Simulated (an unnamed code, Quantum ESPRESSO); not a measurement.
# Work function of Ca(111), 5 layers, one monolayer of S on hcp sites, part 3 of 6

Wanted: work functions and the surface dipole of Ca(111), 5 layers, one monolayer of S on hcp sites at several levels, with their cost.

Quantum ESPRESSO 7.5; plane-wave DFT, PBE, GBRV ultrasoft pseudopotentials; geometry and cross-check by the unnamed code with PAW datasets.

So far. Step 4 (Potential by pp.x): The vacuum is flat to 1.8 meV/Å, so its level is well defined. Inside the slab the curve depends on the local part of the pseudopotentials; only the vacuum level has a meaning of its own. Step 5 (Macroscopic average): Where the running mean is not flat inside, average.x's window, rounded to the grid, doesn't match the spacings there.

## Step 6: Valence density

The density shows how far the electrons spill into the vacuum.

Input file rho.in:

```
&inputpp
  prefix = 'scf'
  outdir = './out'
  filplot = 'rho.dat'
  plot_num = 0
/
```

Started as:

```sh
$ OMP_NUM_THREADS=1 mpirun -n 4 pp.x -in rho.in > rho.out
```

What it wrote:

```text
[banner, memory and clock lines left out]
Program POST-PROC v.7.5 starts

          URL

     ./out/scf.save/

     IMPORTANT: XC functional enforced from input :
     Exchange-correlation= PBE
                           (   1   4   3   4   0   0   0)
     Any further DFT definition will be discarded
     Please, verify this is what you really want

     negative rho (up, down):  4.921E-05 0.000E+00

     Adding external electric field

     Computed dipole along edir(3) :
        Dipole               -0.5668 Ry au,         -1.4406 Debye
        Dipole field         -0.0025 Ry au,

        Potential amp.        0.2840 Ry
        Total length         57.8464 bohr

     Calling punch_plot, plot_num =   0
     Writing data to file  rho.dat
     Message from routine chdens:
     namelist plot not found or invalid, exiting
```

This step gave:

| Quantity | Value |
| --- | --- |
| electrons by integration | 56.00 e |

The valence density, planar mean oscillates, so the rows of the table below give means over windows of 3.21 Å about each position, cut where the curve ends. Its maxima inside the range that stand out by 2 % of the span (Å: e/Å³): 8.3: 0.585, 11.5: 0.580, 14.7: 0.580, 17.9: 0.585, 21.4: 0.688. Its minima: 10.0: 0.0502, 13.2: 0.0505, 16.3: 0.0514, 19.6: 0.0342.

Mean over planes. Valence density, planar mean against z; means over each step:

```
z (Å)  valence density, planar mean (e/Å³)
 1.60                               6.4e-6
 4.81                              0.00263
 8.02                                0.224
11.23                                0.231
14.44                                0.231
17.65                                0.231
20.86                                0.323
24.07                               0.0512
27.28                               3.5e-6
```

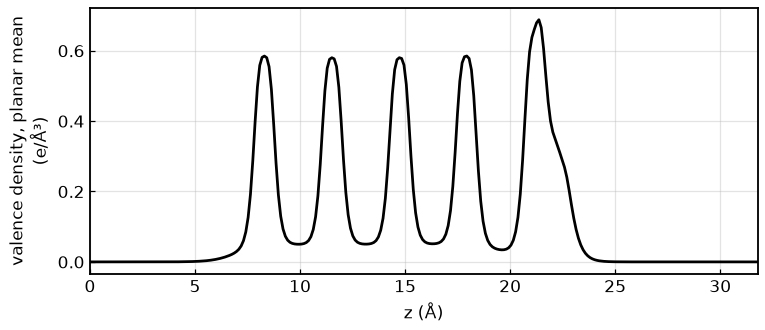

Valence density, planar mean, plotted against z.

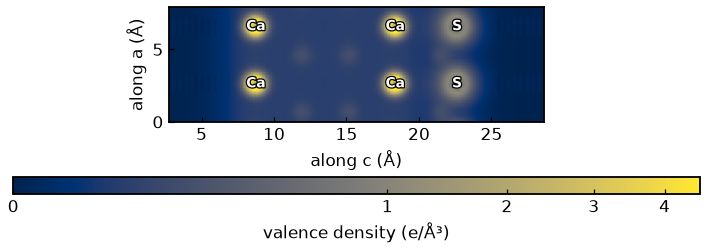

Valence density in the ca plane at fractional y = 0.667, with atoms of Ca and S within 0.2 Å of it. It is the smooth field of the valence electrons, not physical close to the nuclei. The colour scale is stretched toward low values. The far vacuum is left out of the map.

The density integrates to 56.000 electrons, as the 56 of the input ask.

## Step 7: Projected density of states

projwfc.x splits the states by atom and orbital; the spilling says how much the atomic basis misses.

Input file pdos.in:

```
&projwfc
  prefix = 'scf'
  outdir = './out'
  filpdos = 'pdos'
  Emin = -7.836
  Emax = 4.164
  DeltaE = 0.1
  ngauss = 0
  degauss = 0.01
/
```

Started as:

```sh
$ OMP_NUM_THREADS=1 mpirun -n 4 projwfc.x -in pdos.in > pdos.out
```

What it wrote:

```text
[banner, memory and clock lines left out]
Program PROJWFC v.7.5 starts

          URL

     ./out/scf.save/

     IMPORTANT: XC functional enforced from input :
     Exchange-correlation= PBE
                           (   1   4   3   4   0   0   0)
     Any further DFT definition will be discarded
     Please, verify this is what you really want

     negative rho (up, down):  4.921E-05 0.000E+00

     Adding external electric field

     Computed dipole along edir(3) :
        Dipole               -0.5668 Ry au,         -1.4406 Debye
        Dipole field         -0.0025 Ry au,

        Potential amp.        0.2840 Ry
        Total length         57.8464 bohr

     Gaussian broadening (read from input): ngauss,degauss=   0    0.010000

     Calling projwave ....
     one sub-group per band group will be used

     linear algebra parallelized on   4 procs

  Problem Sizes
  natomwfc =           54
  nx       =           27
  nbnd     =           34
  nkstot   =           20
  npwx     =         3300
  nkb      =          108

     Atomic states used for projection
     (read from pseudopotential files):

     state #   1: atom   1 (Ca ), wfc  1 (l=0 m= 1)
     state #   2: atom   1 (Ca ), wfc  2 (l=1 m= 1)
     state #   3: atom   1 (Ca ), wfc  2 (l=1 m= 2)
     state #   4: atom   1 (Ca ), wfc  2 (l=1 m= 3)
     state #   5: atom   1 (Ca ), wfc  3 (l=0 m= 1)
     state #   6: atom   1 (Ca ), wfc  4 (l=2 m= 1)
     state #   7: atom   1 (Ca ), wfc  4 (l=2 m= 2)
     state #   8: atom   1 (Ca ), wfc  4 (l=2 m= 3)
     state #   9: atom   1 (Ca ), wfc  4 (l=2 m= 4)
     state #  10: atom   1 (Ca ), wfc  4 (l=2 m= 5)
     state #  11: atom   2 (Ca ), wfc  1 (l=0 m= 1)
     state #  12: atom   2 (Ca ), wfc  2 (l=1 m= 1)
     state #  13: atom   2 (Ca ), wfc  2 (l=1 m= 2)
     state #  14: atom   2 (Ca ), wfc  2 (l=1 m= 3)
     state #  15: atom   2 (Ca ), wfc  3 (l=0 m= 1)
     state #  16: atom   2 (Ca ), wfc  4 (l=2 m= 1)
     state #  17: atom   2 (Ca ), wfc  4 (l=2 m= 2)
     state #  18: atom   2 (Ca ), wfc  4 (l=2 m= 3)
     state #  19: atom   2 (Ca ), wfc  4 (l=2 m= 4)
     state #  20: atom   2 (Ca ), wfc  4 (l=2 m= 5)
     state #  21: atom   3 (Ca ), wfc  1 (l=0 m= 1)
     state #  22: atom   3 (Ca ), wfc  2 (l=1 m= 1)
     state #  23: atom   3 (Ca ), wfc  2 (l=1 m= 2)
     state #  24: atom   3 (Ca ), wfc  2 (l=1 m= 3)
     state #  25: atom   3 (Ca ), wfc  3 (l=0 m= 1)
     state #  26: atom   3 (Ca ), wfc  4 (l=2 m= 1)
     state #  27: atom   3 (Ca ), wfc  4 (l=2 m= 2)
     state #  28: atom   3 (Ca ), wfc  4 (l=2 m= 3)
     state #  29: atom   3 (Ca ), wfc  4 (l=2 m= 4)
     state #  30: atom   3 (Ca ), wfc  4 (l=2 m= 5)
     state #  31: atom   4 (Ca ), wfc  1 (l=0 m= 1)
     state #  32: atom   4 (Ca ), wfc  2 (l=1 m= 1)
     state #  33: atom   4 (Ca ), wfc  2 (l=1 m= 2)
     state #  34: atom   4 (Ca ), wfc  2 (l=1 m= 3)
     state #  35: atom   4 (Ca ), wfc  3 (l=0 m= 1)
     state #  36: atom   4 (Ca ), wfc  4 (l=2 m= 1)
     state #  37: atom   4 (Ca ), wfc  4 (l=2 m= 2)
     state #  38: atom   4 (Ca ), wfc  4 (l=2 m= 3)
     state #  39: atom   4 (Ca ), wfc  4 (l=2 m= 4)
     state #  40: atom   4 (Ca ), wfc  4 (l=2 m= 5)
     state #  41: atom   5 (Ca ), wfc  1 (l=0 m= 1)
     state #  42: atom   5 (Ca ), wfc  2 (l=1 m= 1)
     state #  43: atom   5 (Ca ), wfc  2 (l=1 m= 2)
     state #  44: atom   5 (Ca ), wfc  2 (l=1 m= 3)
     state #  45: atom   5 (Ca ), wfc  3 (l=0 m= 1)
     state #  46: atom   5 (Ca ), wfc  4 (l=2 m= 1)
     state #  47: atom   5 (Ca ), wfc  4 (l=2 m= 2)
     state #  48: atom   5 (Ca ), wfc  4 (l=2 m= 3)
     state #  49: atom   5 (Ca ), wfc  4 (l=2 m= 4)
     state #  50: atom   5 (Ca ), wfc  4 (l=2 m= 5)
     state #  51: atom   6 (S  ), wfc  1 (l=0 m= 1)
     state #  52: atom   6 (S  ), wfc  2 (l=1 m= 1)
     state #  53: atom   6 (S  ), wfc  2 (l=1 m= 2)
     state #  54: atom   6 (S  ), wfc  2 (l=1 m= 3)

[... projections of each state ...]
Lowdin Charges:

     Atom #   1: total charge =   9.7994, s =  3.1775,
     Atom #   1: total charge =   9.7994, p =  5.9914, pz=  1.9974, px=  1.9970, py=  1.9970,
     Atom #   1: total charge =   9.7994, d =  0.6304, dz2=  0.0877, dxz=  0.0996, dyz=  0.0996, dx2-y2=  0.1718, dxy=  0.1718,
     Atom #   2: total charge =   9.8643, s =  3.0845,
     Atom #   2: total charge =   9.8643, p =  5.9897, pz=  1.9965, px=  1.9966, py=  1.9966,
     Atom #   2: total charge =   9.8643, d =  0.7901, dz2=  0.1420, dxz=  0.1710, dyz=  0.1710, dx2-y2=  0.1530, dxy=  0.1530,
     Atom #   3: total charge =   9.8577, s =  3.0711,
     Atom #   3: total charge =   9.8577, p =  5.9893, pz=  1.9963, px=  1.9965, py=  1.9965,
     Atom #   3: total charge =   9.8577, d =  0.7973, dz2=  0.1472, dxz=  0.1736, dyz=  0.1736, dx2-y2=  0.1514, dxy=  0.1514,
     Atom #   4: total charge =   9.7712, s =  3.0791,
     Atom #   4: total charge =   9.7712, p =  5.9889, pz=  1.9958, px=  1.9965, py=  1.9965,
     Atom #   4: total charge =   9.7712, d =  0.7032, dz2=  0.1621, dxz=  0.1089, dyz=  0.1089, dx2-y2=  0.1617, dxy=  0.1617,
     Atom #   5: total charge =   9.6283, s =  2.4984,
     Atom #   5: total charge =   9.6283, p =  5.9820, pz=  1.9919, px=  1.9950, py=  1.9950,
     Atom #   5: total charge =   9.6283, d =  1.1480, dz2=  0.1456, dxz=  0.2242, dyz=  0.2242, dx2-y2=  0.2770, dxy=  0.2770,
     Atom #   6: total charge =   6.3855, s =  1.7039,
     Atom #   6: total charge =   6.3855, p =  4.6816, pz=  1.4584, px=  1.6116, py=  1.6116,
     Atom #   6: total charge =   6.3855, d =  0.0000, dz2=  0.0000, dxz=  0.0000, dyz=  0.0000, dx2-y2=  0.0000, dxy=  0.0000,
     Spilling Parameter:   0.0124
```

Numbers from this step:

| Property | Result |
| --- | --- |
| spilling of the projection | 0.0124 |

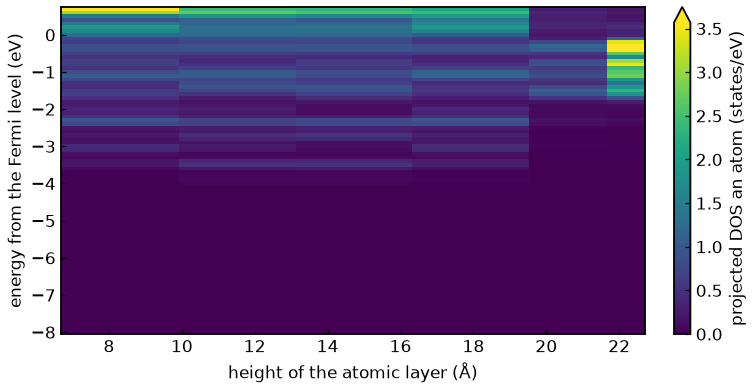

Projected DOS an atom over height of the atomic layer and energy from the Fermi level. Columns are the atomic layers from the bottom up.

The atomic orbitals miss 1.2 % of the occupied states; for empty states the projections can miss much more.

## Step 8: Self-consistent run: open boundaries by the effective screening medium

The effective screening medium with bc1 puts vacuum on both sides and removes the images along the normal. The slab must sit about z = 0, symmetry is kept, and the .esm1 file holds the planar potential.

Input file esm.in:

```
&control
  prefix = 'esm'
  outdir = './out'
  pseudo_dir = './pseudo'
  calculation = 'scf'
  tprnfor = .true.
/
&system
  ibrav = 0
  nat = 6
  ntyp = 2
  ecutwfc = 40
  ecutrho = 200
  occupations = 'smearing'
  smearing = 'mv'
  degauss = 0.02
  assume_isolated = 'esm'
  esm_bc = 'bc1'
/
&electrons
  conv_thr = 1e-07
  mixing_beta = 0.4
  electron_maxstep = 120
  mixing_mode = 'local-TF'
/
ATOMIC_SPECIES
  Ca  40.0780  ca_pbe_v1.uspp.F.UPF
  S   32.0600  s_pbe_v1.4.uspp.F.UPF
CELL_PARAMETERS angstrom
  3.94565583902055 0.00000000000000 0.00000000000000
  1.97282791951028 3.41703819118220 0.00000000000000
  0.00000000000000 0.00000000000000 31.88645800830000
ATOMIC_POSITIONS crystal
  Ca  0.666666666667 0.666666666667 -0.217762922040
  Ca  -0.000000000000 -0.000000000000 -0.116728981440
  Ca  0.333333333333 0.333333333333 -0.015695040940
  Ca  0.666666666667 0.666666666667 0.083582865871
  Ca  -0.000000000000 -0.000000000000 0.185424021345
  S   0.666666666667 0.666666666667 0.217762922040
K_POINTS automatic
  6 6 1 0 0 0
```

Started as:

```sh
$ OMP_NUM_THREADS=1 mpirun -n 4 pw.x -nk 2 -in esm.in > esm.out
```

What it wrote:

```text
[banner, memory and clock lines left out]
Program PWSCF v.7.5 starts
[citation notice left out]

[...]
Message from routine setup:
[...]
bravais-lattice index     =            0
     lattice parameter (alat)  =       7.4562  a.u.
     unit-cell volume          =    2901.1616 (a.u.)^3
     number of atoms/cell      =            6
     number of atomic types    =            2
     number of electrons       =        56.00
     number of Kohn-Sham states=           34
     kinetic-energy cutoff     =      40.0000  Ry
     charge density cutoff     =     200.0000  Ry
     scf convergence threshold =      1.0E-07
     mixing beta               =       0.4000
     number of iterations used =            8  local-TF  mixing
     Exchange-correlation=  SLA  PW   PBX  PBC
                           (   1   4   3   4   0   0   0)

     Effective Screening Medium Method
     Boundary Conditions: Vacuum-Slab-Vacuum
     total charge in unit cell        =   0.0000
     grid points for fit at edges     =        4

[...]
PseudoPot. # 1 for Ca read from file:
     ./pseudo/ca_pbe_v1.uspp.F.UPF
     Pseudo is Ultrasoft + core correction, Zval = 10.0
     Generated by new atomic code, or converted to UPF format
     Using radial grid of  845 points,  6 beta functions with:
                l(1) =   0
                l(2) =   0
                l(3) =   1
                l(4) =   1
                l(5) =   2
                l(6) =   2
     Q(r) pseudized with  8 coefficients,  rinner =    1.500   1.500   1.500
                                                       1.500   1.500

     PseudoPot. # 2 for S  read from file:
     ./pseudo/s_pbe_v1.4.uspp.F.UPF
     Pseudo is Ultrasoft + core correction, Zval =  6.0
     Generated by new atomic code, or converted to UPF format
     Using radial grid of  907 points,  6 beta functions with:
                l(1) =   0
                l(2) =   0
                l(3) =   1
                l(4) =   1
                l(5) =   2
                l(6) =   2
     Q(r) pseudized with  8 coefficients,  rinner =    1.300   1.300   1.300
                                                       1.300   1.300

     atomic species   valence    mass     pseudopotential
     Ca               10.00    40.07800     Ca( 1.00)
     S                 6.00    32.06000     S ( 1.00)

      6 Sym. Ops. (no inversion) found

[...]
number of k points=     7  Marzari-Vanderbilt smearing, width (Ry)=  0.0200
[...]
Dense  grid:   138559 G-vectors     FFT dimensions: (  36,  36, 288)

     Smooth grid:    98673 G-vectors     FFT dimensions: (  30,  30, 243)

     Initial potential from superposition of free atoms

     starting charge      55.9727, renormalised to      56.0000

     negative rho (up, down):  3.437E-05 0.000E+00
     Starting wfcs are   54 randomized atomic wfcs

     Self-consistent Calculation

     iteration #  1     ecut=    40.00 Ry     beta= 0.40
     Davidson diagonalization with overlap
     ethr =  1.00E-02,  avg # of iterations =  1.0

     total energy              =    -398.69670932 Ry
     estimated scf accuracy    <       0.88876068 Ry

     iteration #  2     ecut=    40.00 Ry     beta= 0.40
[...]
negative rho (up, down):  9.931E-05 0.000E+00

[...]
total energy              =    -398.87035387 Ry
     estimated scf accuracy    <       1.33313149 Ry

     iteration #  3     ecut=    40.00 Ry     beta= 0.40
[...]
negative rho (up, down):  2.925E-04 0.000E+00

[...]
total energy              =    -398.66050538 Ry
     estimated scf accuracy    <       1.90399388 Ry

     iteration #  4     ecut=    40.00 Ry     beta= 0.40
[...]
negative rho (up, down):  4.107E-04 0.000E+00

[...]
total energy              =    -398.75657240 Ry
     estimated scf accuracy    <       0.14088285 Ry

     iteration #  5     ecut=    40.00 Ry     beta= 0.40
[...]
c_bands:  2 eigenvalues not converged
     c_bands:  1 eigenvalues not converged
     c_bands:  3 eigenvalues not converged
[...]
negative rho (up, down):  3.829E-04 0.000E+00

[...]
total energy              =    -398.84565952 Ry
     estimated scf accuracy    <       0.11913060 Ry

     iteration #  6     ecut=    40.00 Ry     beta= 0.40
[...]
c_bands:  1 eigenvalues not converged
[...]
negative rho (up, down):  2.347E-06 0.000E+00

[...]
total energy              =    -398.83000238 Ry
     estimated scf accuracy    <       0.11771244 Ry

[...]
iteration # 46     ecut=    40.00 Ry     beta= 0.40
[...]
negative rho (up, down):  2.081E-05 0.000E+00

[...]
total energy              =    -398.83704974 Ry
     estimated scf accuracy    <       0.00000106 Ry

     iteration # 47     ecut=    40.00 Ry     beta= 0.40
[...]
negative rho (up, down):  2.525E-05 0.000E+00

[...]
total energy              =    -398.83704729 Ry
     estimated scf accuracy    <       0.00000016 Ry

     iteration # 48     ecut=    40.00 Ry     beta= 0.40
[...]
c_bands:  1 eigenvalues not converged
     c_bands:  1 eigenvalues not converged
[...]
negative rho (up, down):  3.542E-05 0.000E+00

[...]
total energy              =    -398.83704309 Ry
     estimated scf accuracy    <       0.00000010 Ry

     iteration # 49     ecut=    40.00 Ry     beta= 0.40
[...]
negative rho (up, down):  4.918E-05 0.000E+00

[...]
End of self-consistent calculation

          k = 0.0000 0.0000 0.0000 ( 12415 PWs)   bands (ev):

   -47.5086 -47.2782 -47.1110 -47.0912 -43.7661 -28.5403 -28.4053 -28.4053
   -28.2927 -28.1952 -28.1952 -28.1196 -28.0554 -28.0410 -28.0410 -28.0214
   -28.0214 -24.9986 -24.7877 -24.7877 -15.3826  -8.8586  -8.4095  -7.6485
    -6.8161  -6.2607  -5.3611  -5.3611  -5.0341  -4.4766  -3.9561  -3.4131
    -2.9163  -2.8963

          k = 0.0000 0.1925 0.0000 ( 12467 PWs)   bands (ev):

   -47.5067 -47.2762 -47.1090 -47.0893 -43.7631 -28.5370 -28.4287 -28.4110
   -28.2886 -28.2195 -28.2010 -28.1147 -28.0687 -28.0521 -28.0470 -28.0432
   -28.0267 -24.9915 -24.8372 -24.7973 -15.2704  -8.4574  -8.0225  -7.2901
    -6.5285  -5.9960  -5.7205  -5.3053  -4.9291  -4.3435  -3.8987  -3.4912
    -3.3531  -3.2595

[...]
the Fermi energy is    -4.9791 ev

!    total energy              =    -398.83703838 Ry
     estimated scf accuracy    <       0.00000003 Ry
     smearing contrib. (-TS)   =       0.00263367 Ry
     internal energy E=F+TS    =    -398.83967206 Ry

     The total energy is F=E-TS. E is the sum of the following terms:
     one-electron contribution =    8526.89685956 Ry
     hartree contribution      =   -4278.15794291 Ry
     xc contribution           =     -67.54804440 Ry
     ewald contribution        =   -4580.03054431 Ry

     convergence has been achieved in  49 iterations

     negative rho (up, down):  4.918E-05 0.000E+00

     Forces acting on atoms (cartesian axes, Ry/au):

     atom    1 type  1   force =     0.00000000    0.00000000    0.00298445
     atom    2 type  1   force =     0.00000000    0.00000000   -0.00099071
     atom    3 type  1   force =     0.00000000    0.00000000   -0.00163804
     atom    4 type  1   force =     0.00000000    0.00000000    0.00141566
     atom    5 type  1   force =     0.00000000    0.00000000    0.00499968
     atom    6 type  2   force =     0.00000000    0.00000000   -0.00686419

     Total force =     0.009311     Total SCF correction =     0.000591

[...]
```

Numbers from this step:

- free energy: -5426.4544 eV
- Fermi energy: -4.979 eV
- vacuum line at the lower end of the cell, over the Fermi level: 2.975 eV
- vacuum line at the upper end of the cell, over the Fermi level: 6.983 eV

The potential energy, planar mean oscillates, so the rows of the table below give means over windows of 3.21 Å about each position, cut where the curve ends. Its maxima inside the range that stand out by 2 % of the span (Å: eV): -5.3: 1.63, -2.1: 1.69, 1.1: 1.50, 4.4: 1.40. Its minima: -7.0: -11.5, -3.8: -11.4, -0.6: -11.3, 2.7: -11.4, 6.0: -9.04.

Electrostatic potential energy of an electron; zero at the Fermi level. Table of potential energy, planar mean by z; means over each step:

```
 z (Å)  potential energy, planar mean (eV)
-14.33                                2.97
-11.12                                2.93
 -7.92                               -2.83
 -4.71                               -3.29
 -1.50                               -3.25
  1.71                               -3.42
  4.92                               -2.66
  8.13                                2.66
 11.34                                6.98
 14.55                                6.98
```

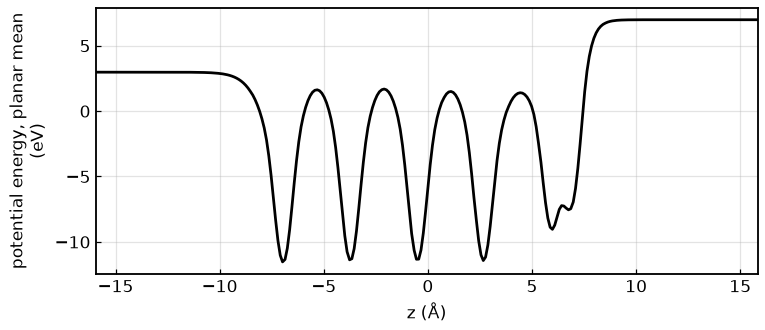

Potential energy, planar mean against z.

The vacuum levels are read from the outermost 0.7 Å of the cell on either side.

The run needed 49 iterations to bring the estimated error under 1e-07 Ry; the largest force on any atom, held or free, is 0.18 eV/Å.

The upper level is 6.983 eV against 6.990 eV from the periodic run.

[end of part 3 of 6]

[Logs are printed without paths, hosts, clocks, repeated set-up lines and the standing remarks that a program may print on its own settings, such as how far it seeks lower states.]

[Hosts, paths, dates, database ids (printed as entryN), source tags and the programs' standing remarks are cut or masked in the printed files.]

[Maps of the electrostatic potential energy from the unnamed code leave out the sawtooth potential of an applied field or a dipole correction, so their vacuum need not be flat; planar profiles and work functions include it.]
